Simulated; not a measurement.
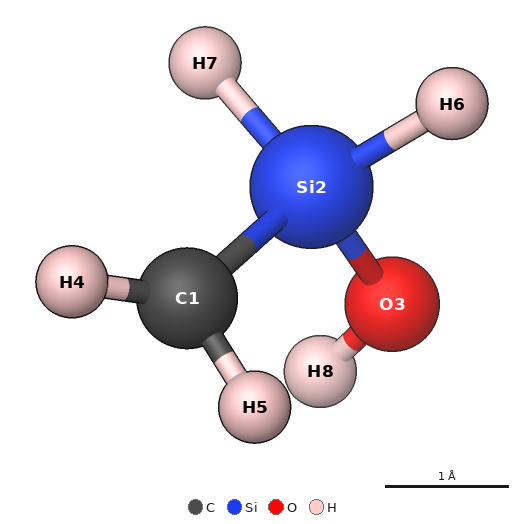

Source: calculation with the program.

The species is neutral and a spin doublet. Geometry: moved along internal coordinates away from the minimum.

Give these bond angles: Si2–C1–H4, Si2–C1–H5, H4–C1–H5, C1–Si2–O3, C1–Si2–H6, C1–Si2–H7, O3–Si2–H6, O3–Si2–H7, H6–Si2–H7, Si2–O3–H8.

| angle | degrees |
| --- | --- |
| Si2–C1–H4 | 137.8 |
| Si2–C1–H5 | 107.5 |
| H4–C1–H5 | 114.6 |
| C1–Si2–O3 | 112.2 |
| C1–Si2–H6 | 111.4 |
| C1–Si2–H7 | 108.0 |
| O3–Si2–H6 | 104.2 |
| O3–Si2–H7 | 111.6 |
| H6–Si2–H7 | 109.4 |
| Si2–O3–H8 | 117.1 |

Time and hardware: the PBE-D4/def2-TZVPP run behind this (8 atoms in its input) took 7 s (wall time) on 4 threads (processor not recorded). The program was a development build.
